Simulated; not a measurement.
# BH5O2Si (SMILES OBO[SiH3]): what the fields show

```xyz
9

B     0.5447   -1.6317    0.8071
O    -0.1581   -2.6639    1.3399
O     0.4673   -1.2639   -0.5084
Si   -0.3076   -1.7041   -1.9153
H    -0.7246   -3.1222    0.7036
H     1.2724   -1.0149    1.5438
H    -1.2096   -2.8760   -1.6660
H    -1.1228   -0.5583   -2.4005
H     0.7094   -2.0815   -2.9330
```

Geometry: r2SCAN-D4/def2-SVP.

These are results of an electronic-structure code, isolated molecule in a Gaussian basis; Kohn-Sham density functional theory, functional PBE0, not measurements.

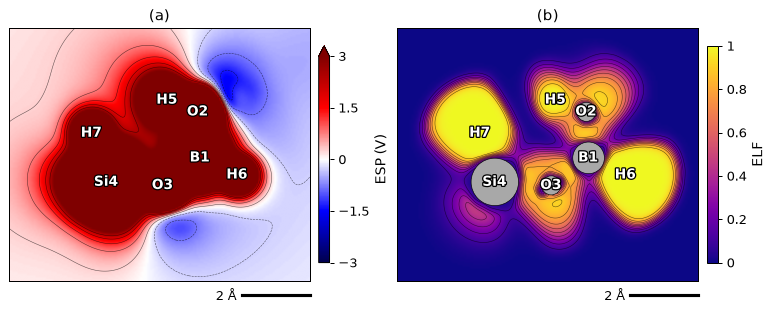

Figure 1. (a) molecular electrostatic potential; (b) ELF on the plane of atoms O3, B1 and H6. Grey discs cover the atomic cores in the ELF map.

### Interpret the plot.

- Atoms in the plane: B, O, Si and H.
- B–O (1.36 Å): the ELF peaks at about 0.90 between the atoms; a short, strongly polar bond.
- Si–O (1.67 Å): the ELF peaks at about 0.85 between the atoms, as expected for a shared but strongly polarised pair.
- O–H (0.97 Å): the ELF climbs to about 1 towards the hydrogen, as it does in any bond to H: an ordinary covalent bond to hydrogen.
- B–H (1.21 Å): the ELF climbs to about 1 towards the hydrogen (a covalent bond by its length).
- Si–H (1.50 Å): the ELF climbs to about 1 towards the hydrogen.
- The ELF also peaks beside O3 and O2, away from the bonds: lone-pair regions.
- In this plane, outside the dense part of the molecule, the potential is most negative (−1.5 V) near O2.

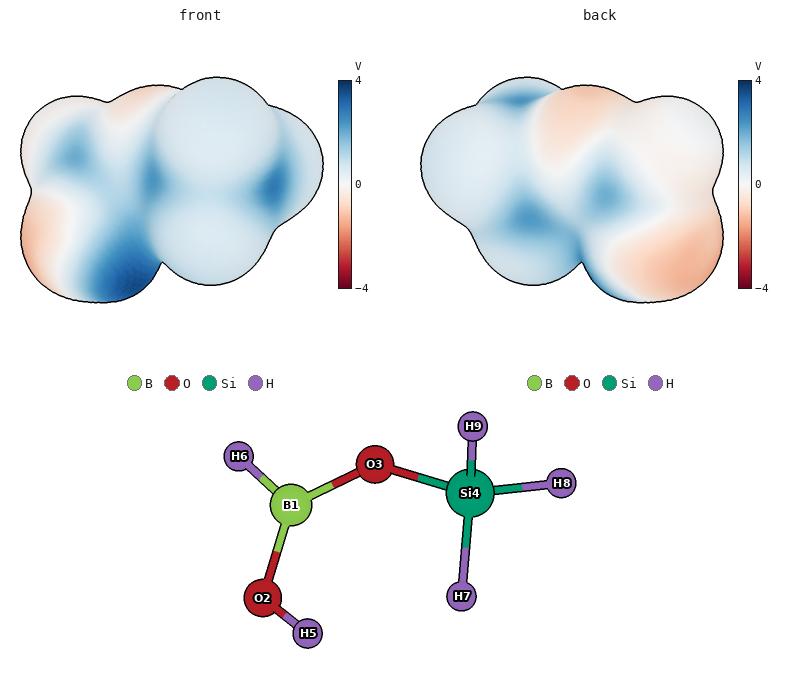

Figure 2. The molecular electrostatic potential painted on the density surface at 0.004 e/bohr³, seen from the front and from behind; the colour scale runs from red (negative) to blue (positive). The bare structure is drawn below in the same view.

### Where is the surface potential most negative and most positive?

The most negative region (about −1.4 V) lies over O2, the most positive (about +3.5 V) over H5. O2 is a likely acceptor of a hydrogen bond.

The run behind this (9 atoms in its input) needed 5.7 s on 2 threads of Arm Neoverse V1. Command: `dft run input.yaml --threads 2 --pin off --max-ram 4350MiB --events-out events.jsonl --progress --plain --runs-dir runs`. The host was shared, and the program was a development build.
